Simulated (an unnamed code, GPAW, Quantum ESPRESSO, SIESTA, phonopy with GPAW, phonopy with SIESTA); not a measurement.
**SnSe2 (P-3m1): modes at Γ in several programs**

Is this structure of SnSe2 (P-3m1) stable at the zone centre, and do the programs agree?

Calculated with the unnamed code; DFT LDA, scalar-relativistic, plane waves, PAW (first level).

## (1) The structure

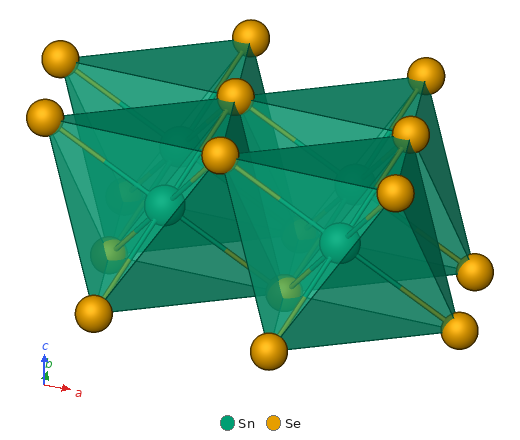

The starting structure, seen slightly off an axis (tin teal, selenium orange). Some periodic images of atoms are drawn too.

The cell holds 3 atoms: 1 Sn and 2 Se. Its edges and angles: a = 3.800 Å, b = 3.800 Å, c = 20.000 Å, α = 90.0°, β = 90.0°, γ = 120.0°. Vacuum lies along c.

## (2) A first look

A cheap run with smearing and empty bands tells whether the crystal has a gap, which sets the smearing width and the k meshes later on.

File input.yaml:

```yaml
crystal:
  lattice:
    - [3.8, 0.0, 0.0]
    - [-1.9, 3.2909, 0.0]
    - [0.0, 0.0, 20.0]
  atoms:
    - { symbol: Sn, position: [0.0, 0.0, 0.5] }
    - { symbol: Se, position: [0.333333, 0.666667, 0.57659] }
    - { symbol: Se, position: [0.666667, 0.333333, 0.42341] }
  periodic: [true, true, false]
kpoints:
  mp_grid: { grid: [6, 6, 1] }
hamiltonian:
  xc: lda
scf:
  occupations: { method: gaussian, width: 0.1 }
output:
  forces: true
  stress: true
  eigenvalues: true
```

Run with:

```sh
> dft run input.yaml --threads 2 --pin off --max-ram 5120MiB --backend cpu --events-out ev --progress --plain --runs-dir out
```

Numbers of over 12 decimals in the logs are rounded to 6 here.

Output:

```text
Warning: crystal.periodic: the lattice vector that does not repeat stood 0.000° off the slab's normal, 20.000 Å along it as the deck builds it. The run solves the slab on a vector along the normal, 29.927 Å long, with every atom where it was (on the deck's vector they left 16.94 Å outside them, and the widest stretch free of ions among them is 1.53 Å). A fractional position that the run reports is one of the run's ce [...]
Warning: the atoms were moved onto the symmetric positions of the space group found under crystal.symmetry.tolerance 1.0e-5 (fractional; no operation is sought that the atoms, as they stand in a round, miss by more than twice it, and no atom is moved by as much as it), and the run uses the moved positions. Before a round's move an operation carried an atom to 3.80e-6 Å from where it should land, the largest such dist [...]
[...]
--- Forces (eV/Å), atoms counted from 1 ---
  atom   1  Sn    -0.00000000     0.00000000     0.00000000
  atom   2  Se     0.00000000     0.00000000     0.35920173
  atom   3  Se    -0.00000000    -0.00000000    -0.35920173
  max |Σ_I F_I| component: 2.62e-25 eV/Å
--- 2D stress c σ (N/m, compression-positive) ---
        0.057337      -0.000000       0.000000
        0.000000       0.057337       0.000000
        0.000000       0.000000       0.000000
  P = ½ c Tr σ = 0.0573 N/m
--- Band table (eV; the first three rows and the last of 7) ---
  k-point 0: bands = [... 19 lower, -6.8378, -6.8378, -6.3823, -6.3823, -4.6641, -3.3372, -1.6816, -1.6816, ... 1 higher]
  k-point 1: bands = [... 19 lower, -7.5605, -7.5542, -7.1497, -6.2767, -3.9242, -2.4732, -1.2931 (-1.2931°), -1.0567, ... 1 higher]
  k-point 2: bands = [... 19 lower, -8.5582, -8.3922, -6.9180, -6.4678, -4.9259, -2.0790, -0.7791, -0.3572, ... 1 higher]
  k-point 6: bands = [... 19 lower, -10.0996, -9.6885, -7.0532, -7.0532, -4.2264, -0.7500, -0.7500, 0.5764, ... 1 higher]
  ° read free of the cell's end (the report's vacuum.weakly_bound_levels)
[key lines of the parts left out:]
SCF converged after 7 iterations
Free energy (F): -16646.833791 eV
Fermi energy:    -5.864856 eV
```

Elapsed: 2.9 s, on 2 threads of Arm Neoverse V1, shared host; peak memory 0.54 GiB.

Numbers from this step:

| Item | Value |
| --- | --- |
| gap on the k-mesh | 0.8155 eV |
| area per atom | 4.168 Å² |

A gap of 0.82 eV opens on this mesh, so the crystal is taken as an insulator.

## (3) Relaxing the cell and atoms

Harmonic phonons need atoms free of forces, and the cell at zero pressure is wanted, so the reference level first brings cell and atoms to rest.

input.yaml, the sections that differ from step 2:

```yaml
kpoints:
  mp_grid: { grid: [9, 9, 1] }
scf:
  occupations: { method: gaussian, width: 0.02 }
relax:
  adjacent_minimum: "off"
  f_tol: 0.005
  max_steps: 80
  cell: { stress_2d_tol: 0.02 }
# crystal, hamiltonian, output: as in step 2
```

Output:

```text
[...]
Crystal: 3 atoms, lattice volume = 374.252 Å³
Basis set: ecut = 420 eV, 7301 PW (Γ)
Bands: 28, of which v1, the nominal top of the filled ones, is band 23 counted from 1 (22 counted from 0)
Symmetry: 12 space group operations
[...]
k-points: 12 of 81
[...]
SCF iter   1: F=—  HF=-16646.851746 eV  |F-HF|=—  |Δ(HF+E_count)|=         —  Δρ=2.65e-3  dr2=1.37e-2  ethr=1.77e-3  ⟨swp⟩=16.6  Hψ=2449  notcnv=0
[...]
SCF iter   9: F=-16646.846532 eV  HF=-16646.846532 eV  |F-HF|=4.37e-11  |Δ(HF+E_count)|=  4.33e-10  Δρ=6.55e-8  dr2=1.53e-11  ethr=1.18e-12  ⟨swp⟩=2.9  Hψ=1181  notcnv=0
SCF 1 converged in 9 iterations: F = -16646.846532 eV  dr2 = 1.53e-11
[...]
relax step   1: F+E_penalty+E_count = -16646.84653170 eV  Δ(F+E_penalty+E_count) = +0.000e0 eV  max|allowed force component| = 3.690e-1 eV/Å  Δτ_max = 0.0000 Å  P = -0.012 N/m  Ω = 374.252 Å³  fix = [c, alpha, beta]  reactions: c -0.000 N/m  (9 SCF iters, dr2 threshold 1.00e-7 eV, accepted)
[...]
relax step   2: F+E_penalty+E_count = -16646.76487127 eV  Δ(F+E_penalty+E_count) = +8.166e-2 eV  max|allowed force component| = 9.550e-1 eV/Å  Δτ_max = 0.1531 Å  P = -0.859 N/m  Ω = 363.950 Å³  energy of the carried Pulay correction = +6.568e-4 eV  fix = [c, alpha, beta]  (7 SCF iters, dr2 threshold 3.00e-7 eV, rejected (line search))
[...]
relax step   4: F+E_penalty+E_count = -16646.86424235 eV  Δ(F+E_penalty+E_count) = -4.563e-4 eV  max|allowed force component| = 1.122e-2 eV/Å  Δτ_max = 0.0009 Å  P = -0.105 N/m  Ω = 369.036 Å³  energy of the carried Pulay correction = +3.303e-4 eV  fix = [c, alpha, beta]  reactions: c -0.000 N/m  (4 SCF iters, dr2 threshold 9.02e-8 eV, accepted)
[...]
relax step   6: F+E_penalty+E_count = -16646.86402211 eV  Δ(F+E_penalty+E_count) = +3.492e-4 eV  max|allowed force component| = 3.598e-4 eV/Å  Δτ_max = 0.0000 Å  P = -0.001 N/m  Ω = 368.274 Å³  fix = [c, alpha, beta]  reactions: c -0.000 N/m  stress off target by 5.15e-4 N/m on what of the cell is left free  SCF on the basis re-selected at this cell (its energy is not comparable with the rows above)  (6 SCF iters)
basis re-selected at this cell: Δ(F+E_penalty+E_count) = +3.492e-4 eV, ΔP = -0.002 N/m vs the last step (what re-selecting the basis moved, of the pressure what is left beyond the Pulay correction that the steps carried, after the strain that the cell walked since its last selection, with what the two solves' SCF thresholds leave and, on support functions, any second-order correction that the steps lacked; it is no m [...]
SCF converged after 6 iterations
Free energy (F): -16646.864022 eV
[...]
Internal energy: -16646.864022 eV  (E = F + TS)
E sigma→0 (E₀):  -16646.864022 eV
Fermi energy:    -5.747120 eV
[...]
--- Forces (eV/Å), atoms counted from 1 ---
  atom   1  Sn    -0.00000000     0.00000000     0.00000000
  atom   2  Se     0.00000000     0.00000000     0.00035976
  atom   3  Se     0.00000000    -0.00000000    -0.00035976
  max |Σ_I F_I| component: 9.25e-18 eV/Å
--- 2D stress c σ (N/m, compression-positive) ---
       -0.000515      -0.000000      -0.000000
       -0.000000      -0.000515      -0.000000
       -0.000000      -0.000000      -0.000000
  P = ½ c Tr σ = -0.0005 N/m
--- Band table (eV; the first three rows and the last of 12) ---
  k-point 0: bands = [... 19 lower, -6.6264, -6.6264, -6.1919, -6.1919, -4.5211, -3.1052, -1.5171, -1.5171, ... 1 higher]
  k-point 1: bands = [... 19 lower, -7.3538, -7.0165, -6.8646, -6.1171, -3.9182, -2.4556, -1.6573 (-1.6573°), -1.2192, ... 1 higher]
  k-point 2: bands = [... 19 lower, -7.9709, -7.6398, -7.1391, -6.1985, -4.0956, -2.1567, -0.7324 (-0.7324°), -0.6618, ... 1 higher]
  k-point 11: bands = [... 19 lower, -10.0066, -9.6378, -7.0916, -7.0916, -4.3397, -0.9340, -0.9340, 0.5267, ... 1 higher]
  ° read free of the cell's end (the report's vacuum.weakly_bound_levels)
--- Relaxed structure (5 steps of the walk, 4 accepted, 1 SCFs on fresh bases) ---
  F+E_penalty+E_count = -16646.86402211 eV   max|allowed force component| = 3.598e-4 eV/Å   (the final SCF, on the basis selected at the relaxed cell)
  cell:  # Å, volume = 368.2741 Å³
    - [3.769530, 0.0, 0]
    - [-1.884765, 3.264509, 0]
    - [0, 0, 29.927200]
  atoms:
    - { symbol: Sn, position: [0, 0, 0.334144] }
    - { symbol: Se, position: [0.333333, 0.666667, 0.386885] }
    - { symbol: Se, position: [0.666667, 0.333333, 0.281403] }
```

Wall time 27 s (2 threads); peak memory 0.58 GiB.

Relaxation path:

| step | energy less that of the first step (eV) | largest force component (eV/Å) | volume (Å³) |
| --- | --- | --- | --- |
| 1 | 0.0000 | 0.3690 | 374.25 |
| 2 | 0.0817 | 0.9550 | 363.95 |
| 3 | -0.0173 | 0.0214 | 370.16 |
| 4 | -0.0177 | 0.0112 | 369.04 |
| 5 | -0.0178 | 0.0001 | 368.27 |
| 6* | -0.0175 | 0.0004 | 368.27 |

Relaxation steps marked * repeat the geometry before them on a plane-wave basis chosen anew for their cell, so energy and pressure can jump there. Relaxation step 2 was tried and not accepted.

The run keeps the 12 symmetry operations that it works with, so distortions that break them were not tested.

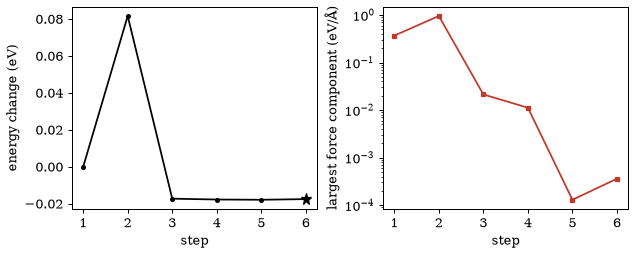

Energy and largest force along the relaxation. Stars mark steps on a basis chosen anew.

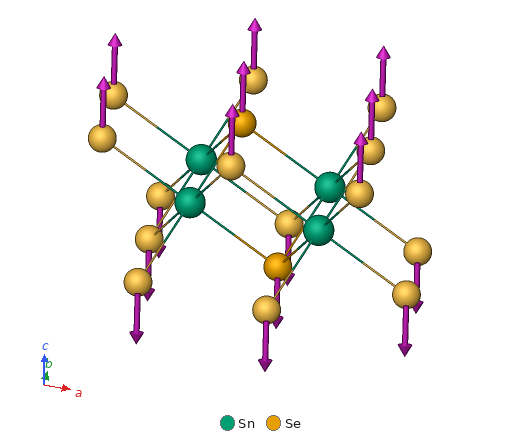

Displacements in the relaxation, exaggerated, measured against the changing cell; the longest in the cell stands for 0.05 Å. Some periodic images of atoms are drawn too.

| cell as run | before | after | change |
| --- | --- | --- | --- |
| a (Å) | 3.800 | 3.770 | -0.8 % |
| b (Å) | 3.800 | 3.770 | -0.8 % |

The atoms that moved most (Å, along periodic axes as changes of fractional coordinates times the final cell, across vacuum about the mean position):

| atom | dx | dy | dz | length |
| --- | --- | --- | --- | --- |
| Se3 | 0.000 | 0.000 | -0.047 | 0.047 |
| Se2 | 0.000 | 0.000 | 0.047 | 0.047 |

Final coordinates:

```
Sn Se
1.0
     3.76953    0.00000    0.00000
    -1.88477    3.26451    0.00000
     0.00000    0.00000   29.92720
Sn Se
1 2
Direct
  0.00000 0.00000 0.33414
  0.33333 0.66667 0.38689
  0.66667 0.33333 0.28140
```

Numbers from this step:

```yaml
gap_on_the_k_mesh: 0.7400 eV
area_per_atom: 4.102 Å²
```

## (4) Tight relaxation

Linear response wants forces and stress near zero, so the relaxation is tightened. Mesh or smearing change with it, which can move the cell a little.

File input.yaml:

```yaml
crystal:
  lattice:
    - [3.7695304131, 0.0, 0.0]
    - [-1.8847652065, 3.2645090981, 0.0]
    - [0.0, 0.0, 29.9272]
  atoms:
    - { symbol: Sn, position: [0.0, 0.0, 0.3341441899] }
    - { symbol: Se, position: [0.3333333333, 0.6666666667, 0.386885304] }
    - { symbol: Se, position: [0.6666666667, 0.3333333333, 0.2814030758] }
  periodic: [true, true, false]
kpoints:
  mp_grid: { grid: [9, 9, 1] }
hamiltonian:
  xc: lda
scf:
  occupations: { method: fixed }
output:
  forces: true
  stress: true
  eigenvalues: true
  write_density: true
  write_potential: true
  elf: true
  volumetric_format: npy
relax:
  adjacent_minimum: "off"
  f_tol: 0.001
  max_steps: 60
  cell: { stress_2d_tol: 0.002 }
```

Output:

```text
[...]
Crystal: 3 atoms, lattice volume = 368.274 Å³
Basis set: ecut = 420 eV, 7253 PW (Γ)
Bands: 28, of which v1, the nominal top of the filled ones, is band 23 counted from 1 (22 counted from 0)
Symmetry: 12 space group operations
[...]
k-points: 12 of 81
[...]
SCF iter   1: F=—  HF=-16646.870345 eV  |F-HF|=—  |Δ(HF+E_count)|=         —  Δρ=2.66e-3  dr2=1.35e-2  ethr=1.77e-3  ⟨swp⟩=7.3  Hψ=1519  notcnv=0  defer=31
[...]
SCF iter   9: F=-16646.864022 eV  HF=-16646.864022 eV  |F-HF|=2.55e-11  |Δ(HF+E_count)|=  3.93e-10  Δρ=8.68e-8  dr2=3.72e-11  ethr=1.43e-12  ⟨swp⟩=7.7  Hψ=2060  notcnv=0
SCF 1 converged in 9 iterations: F = -16646.864022 eV  dr2 = 3.72e-11
[...]
relax step   1: F+E_penalty+E_count = -16646.86402211 eV  Δ(F+E_penalty+E_count) = +0.000e0 eV  max|allowed force component| = 3.588e-4 eV/Å  Δτ_max = 0.0000 Å  P = -0.001 N/m  Ω = 368.274 Å³  fix = [c, alpha, beta]  reactions: c -0.000 N/m  (9 SCF iters, dr2 threshold 1.00e-7 eV, accepted)
[...]
SCF 2 converged in 10 iterations: F = -16646.864022 eV  dr2 = 2.14e-16
relax step   2: F+E_penalty+E_count = -16646.86402211 eV  Δ(F+E_penalty+E_count) = -7.640e-11 eV  max|allowed force component| = 3.597e-4 eV/Å  Δτ_max = 0.0000 Å  P = -0.001 N/m  Ω = 368.274 Å³  fix = [c, alpha, beta]  reactions: c -0.000 N/m  stress off target by 5.14e-4 N/m on what of the cell is left free  SCF on the basis re-selected at this cell (its energy is not comparable with the rows above)  (10 SCF iters)
basis re-selected at this cell: Δ(F+E_penalty+E_count) = -7.640e-11 eV, ΔP = +0.000 N/m vs the last step (what re-selecting the basis moved, of the pressure what is left beyond the Pulay correction that the steps carried, after the strain that the cell walked since its last selection, with what the two solves' SCF thresholds leave and, on support functions, any second-order correction that the steps lacked; it is no  [...]
WARN: The output density's exchange-correlation potential varies sharply where the density is thin. Do not read a vacuum level from v_tot or v_xc, or from such a field of the output density. On a cell that repeats whose density bears no net charge and no dipole along the vacuum's axis use v_es (v_loc + v_h of the components); under efield.dipole_correction with no amplitude use v_es + v_field, which holds any externa [...]
SCF converged after 10 iterations
Free energy (F): -16646.864022 eV
[...]
Internal energy: -16646.864022 eV  (E = F + TS)
E sigma→0 (E₀):  -16646.864022 eV
Fermi energy:    -6.117103 eV
[...]
--- Forces (eV/Å), atoms counted from 1 ---
  atom   1  Sn     0.00000000     0.00000000     0.00000000
  atom   2  Se    -0.00000000    -0.00000000     0.00035971
  atom   3  Se     0.00000000     0.00000000    -0.00035971
  max |Σ_I F_I| component: 9.25e-18 eV/Å
--- 2D stress c σ (N/m, compression-positive) ---
       -0.000514       0.000000       0.000000
       -0.000000      -0.000514      -0.000000
        0.000000       0.000000       0.000000
  P = ½ c Tr σ = -0.0005 N/m
--- Band table (eV; the first three rows and the last of 12) ---
  k-point 0: bands = [... 19 lower, -6.6264, -6.6264, -6.1919, -6.1919, -4.5211, -3.1052, -1.5171, -1.5171, ... 1 higher]
  k-point 1: bands = [... 19 lower, -7.3538, -7.0165, -6.8646, -6.1171, -3.9182, -2.4556, -1.6573 (-1.6573°), -1.2192, ... 1 higher]
  k-point 2: bands = [... 19 lower, -7.9709, -7.6398, -7.1391, -6.1985, -4.0956, -2.1567, -0.7324 (-0.7324°), -0.6618, ... 1 higher]
  k-point 11: bands = [... 19 lower, -10.0066, -9.6378, -7.0916, -7.0916, -4.3397, -0.9340, -0.9340, 0.5267, ... 1 higher]
  ° read free of the cell's end (the report's vacuum.weakly_bound_levels)
--- Relaxed structure (1 steps of the walk, 1 accepted, 1 SCFs on fresh bases) ---
[...]
cell:  # Å, volume = 368.2741 Å³
    - [3.769530, -2.886755467178559e-11, 0.0]
    - [-1.884765, 3.264509, 0.0]
    - [0.0, 0.0, 29.9272]
  atoms:
    - { symbol: Sn, position: [0.0, 0.0, 0.334144] }
    - { symbol: Se, position: [0.333333, 0.666667, 0.386885] }
    - { symbol: Se, position: [0.666667, 0.333333, 0.2814030758] }
```

The job ended after 13 s (2 threads; peak memory 0.58 GiB; 24 s of CPU time).

Little changed from the start: no atom moved by 0.005 Å and no cell edge by 0.1 %.

[end of part 1 of 3]

[Host names and launcher messages were left out of these logs when they were recorded.]

[Logs are printed without paths, hosts, clocks, repeated set-up lines and the standing remarks that a program may print on its own settings, such as how far it seeks lower states.]

[Hosts, paths, dates, database ids (printed as entryN), source tags and the programs' standing remarks are cut or masked in the printed files.]

[This study's Quantum ESPRESSO runs used version 7.5.]
